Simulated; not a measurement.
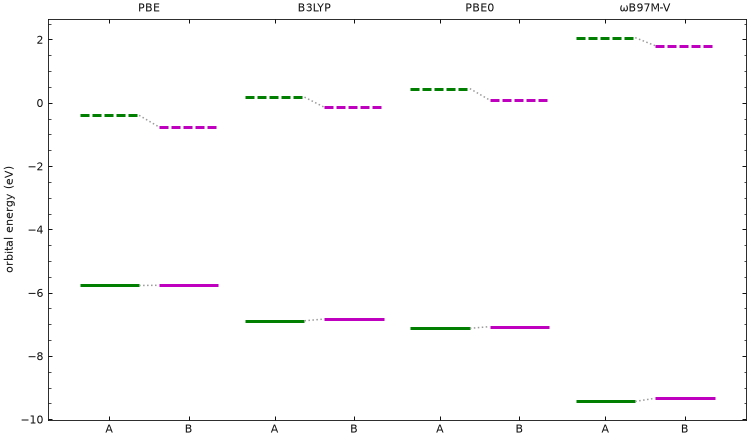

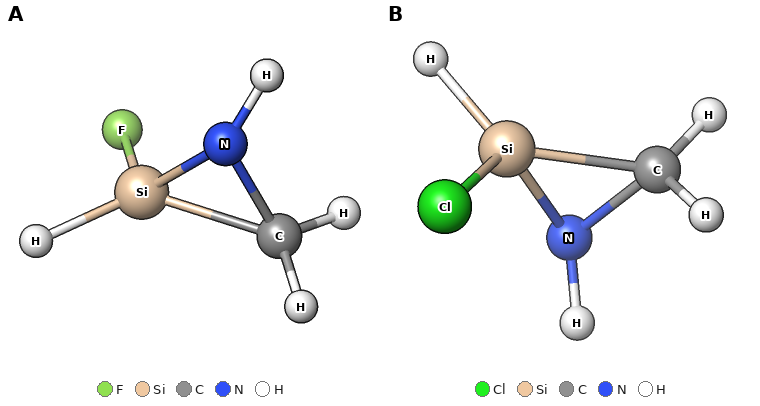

One change: A, CH₄FNSi (SMILES F[Si@H]1CN1), becomes B, CH₄ClNSi (SMILES Cl[Si@H]1CN1). F on Si is replaced by Cl. HOMO (solid) and LUMO (dashed) computed in def2-TZVPP at PBE0-D4/def2-TZVP geometries, both minima by their frequencies, gas phase. Empty levels above zero depend strongly on the basis.

What does the change do to HOMO and LUMO?

Answer. PBE: the HOMO hardly moves, the LUMO falls by 0.37 eV, and the separation goes from 5.38 to 5.00 eV. B3LYP: the HOMO rises by 0.06 eV, the LUMO falls by 0.32 eV, and the separation goes from 7.07 to 6.69 eV. PBE0: the HOMO rises by 0.05 eV, the LUMO falls by 0.36 eV, and the separation goes from 7.57 to 7.16 eV. ωB97M-V: the HOMO rises by 0.10 eV, the LUMO falls by 0.25 eV, and the separation goes from 11.50 to 11.14 eV.

Do the functionals agree on the effect?

Answer. They agree on the direction for both levels; the HOMO shift lies between 0.01 and 0.10 eV and the LUMO shift between −0.37 and −0.25 eV, while the separations themselves differ by up to 6.1 eV between functionals.
